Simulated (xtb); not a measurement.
**C2H6BFS (SMILES BSC(C)F): GFN-FF**

What is the energy change on altering one bond length of C2H6BFS at GFN-FF? 

The results are computed with xtb 6.7.1.

17 further runs of the same task are left out: 17 set aside as unsound or not needed.

## (1) The molecule

The species is C2H6BFS (11 atoms), meant as a singlet with charge 0. As SMILES, `BSC(C)F`. The shape is that of a GFN2-xTB optimisation. This is one conformer, not always the lowest.

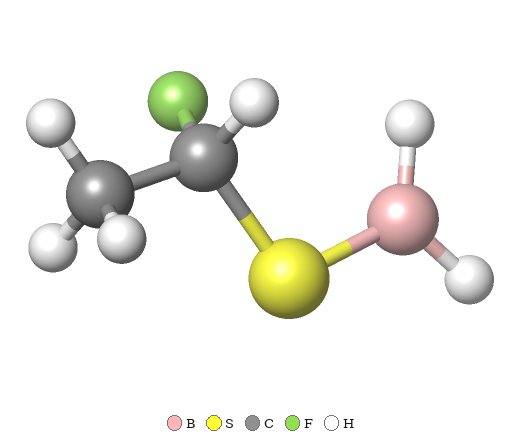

The structure, seen from a chosen angle (boron pink, sulfur yellow, carbon grey, fluorine green, hydrogen white).

## (2) Energy and forces at GFN-FF

.CHRG

```
0
```

.UHF

```
0
```

mol.coord

```
$coord
     -1.327400321721      3.698760943730      2.218765237446  b
      0.167505323687      2.490696826779     -0.466819044566  s
      0.064760914291     -0.971999529463      0.055784715199  c
      1.303722053379     -2.342428915041     -2.124335622998  c
     -2.402484411282     -1.714510718350      0.286709247628  f
     -2.040469577587      2.336419585965      3.795609407617  h
     -1.542677921838      5.887838583758      2.327046544387  h
      0.975363241964     -1.370316002011      1.871792623703  h
      0.313297694202     -1.902500673228     -3.868949678514  h
      1.231610104464     -4.372183745502     -1.804310503793  h
      3.256754003180     -1.739757459375     -2.291292926109  h
$end
```

On the command line:

```sh
xtb mol.coord --grad --gfnff | tee mol.out
```

What it wrote:

```text
* xtb version 6.7.1
[...]
         ::                     SUMMARY                     ::
         :::::::::::::::::::::::::::::::::::::::::::::::::::::
         :: total energy              -1.353686660684 Eh    ::
         :: gradient norm              0.041351214813 Eh/a0 ::
         ::.................................................::
         :: bond energy               -1.385454123554 Eh    ::
         :: angle energy               0.001768555963 Eh    ::
         :: torsion energy             0.000004509629 Eh    ::
         :: repulsion energy           0.064259549553 Eh    ::
         :: electrostat energy        -0.028506908404 Eh    ::
         :: dispersion energy         -0.004749365131 Eh    ::
         :: HB energy                  0.000000000000 Eh    ::
         :: XB energy                  0.000000000000 Eh    ::
         :: bonded atm energy         -0.001008878739 Eh    ::
         :: external energy            0.000000000000 Eh    ::
         :: add. restraining           0.000000000000 Eh    ::
         :: total charge               0.000000000000 e     ::
[...]
molecular dipole:
                 x           y           z       tot (Debye)
 q only:        0.770       0.261       0.029       2.067
           -------------------------------------------------
          | TOTAL ENERGY               -1.353686660684 Eh   |
          | GRADIENT NORM               0.041351214813 Eh/α |
           -------------------------------------------------
########################################################################
[WARNING] Runtime exception occurred
-1- gfnff_setup: Could not read topology file.
########################################################################
[...]
```

Standard error:

```text
normal termination of xtb
```

Run time: 0.03 s. Hardware: 1 thread of Intel Xeon Platinum 8259CL at 2.50GHz (Skylake/Cascade Lake), shared host.

## (3) The distorted shape

detailed.inp

```
$chrg 0
$spin 0
$end
```

geom.xyz

```xyz
11
start
B     -0.50654600     2.01625100     1.15578600
S      0.28452400     1.37697100    -0.26536400
C      0.23015400    -0.45540900     0.01118600
C      0.88578400    -1.18060900    -1.14248400
F     -1.27134000    -0.90728000     0.15172000
H     -0.88388600     1.29533100     1.99021600
H     -0.62046600     3.17466100     1.21308600
H      0.71202400    -0.66618900     0.97217600
H      0.36167400    -0.94780900    -2.06569400
H      0.84762400    -2.25470900    -0.97313400
H      1.91928400    -0.86168900    -1.23083400
```

On the command line:

```sh
xtb geom.xyz --grad --input detailed.inp --gfnff > out.txt
```

What it wrote:

```text
* xtb version 6.7.1
[...]
         ::                     SUMMARY                     ::
         :::::::::::::::::::::::::::::::::::::::::::::::::::::
         :: total energy              -1.331007351027 Eh    ::
         :: gradient norm              0.129665482363 Eh/a0 ::
         ::.................................................::
         :: bond energy               -1.356386373136 Eh    ::
         :: angle energy               0.001723498222 Eh    ::
         :: torsion energy             0.000004498230 Eh    ::
         :: repulsion energy           0.056753430713 Eh    ::
         :: electrostat energy        -0.027626203514 Eh    ::
         :: dispersion energy         -0.004741572594 Eh    ::
         :: HB energy                  0.000000000000 Eh    ::
         :: XB energy                  0.000000000000 Eh    ::
         :: bonded atm energy         -0.000734628948 Eh    ::
         :: external energy            0.000000000000 Eh    ::
         :: add. restraining           0.000000000000 Eh    ::
         :: total charge               0.000000000000 e     ::
[...]
molecular dipole:
                 x           y           z       tot (Debye)
 q only:        0.836       0.293       0.026       2.253
           -------------------------------------------------
          | TOTAL ENERGY               -1.331007351027 Eh   |
          | GRADIENT NORM               0.129665482363 Eh/α |
           -------------------------------------------------
########################################################################
[WARNING] Runtime exception occurred
-1- gfnff_setup: Could not read topology file.
########################################################################
[...]
```

Standard error:

```text
normal termination of xtb
```

It took 0.03 s on 1 thread of Intel Xeon Platinum 8259CL at 2.50GHz (Skylake/Cascade Lake), shared host.

## (4) What came out

At GFN-FF:

| quantity | value |
| --- | --- |
| first shape: steric energy (arbitrary zero) | -1.35369 Eh |
| first shape: dipole moment (from atomic charges) | 2.07 D |
| first shape: dispersion energy | -12.47 kJ/mol |
| first shape: largest force on an atom | 1.533 eV/Å |
| distorted shape: steric energy (arbitrary zero) | -1.33101 Eh |
| distorted shape: dipole moment (from atomic charges) | 2.25 D |
| distorted shape: dispersion energy | -12.45 kJ/mol |
| distorted shape: largest force on an atom | 4.712 eV/Å |
| energy change with the C3–F5 bond stretched from 1.369 to 1.574 Å | 0.617 eV |

**Reading.** With the C3–F5 bond stretched from 1.369 to 1.574 Å the energy rises by 0.62 eV (14.2 kcal/mol). The first shape isn't relaxed at this level, so the change isn't measured from a minimum. The largest force (first shape) is 1.53 eV/Å: the shape isn't a stationary point for this species at this level.
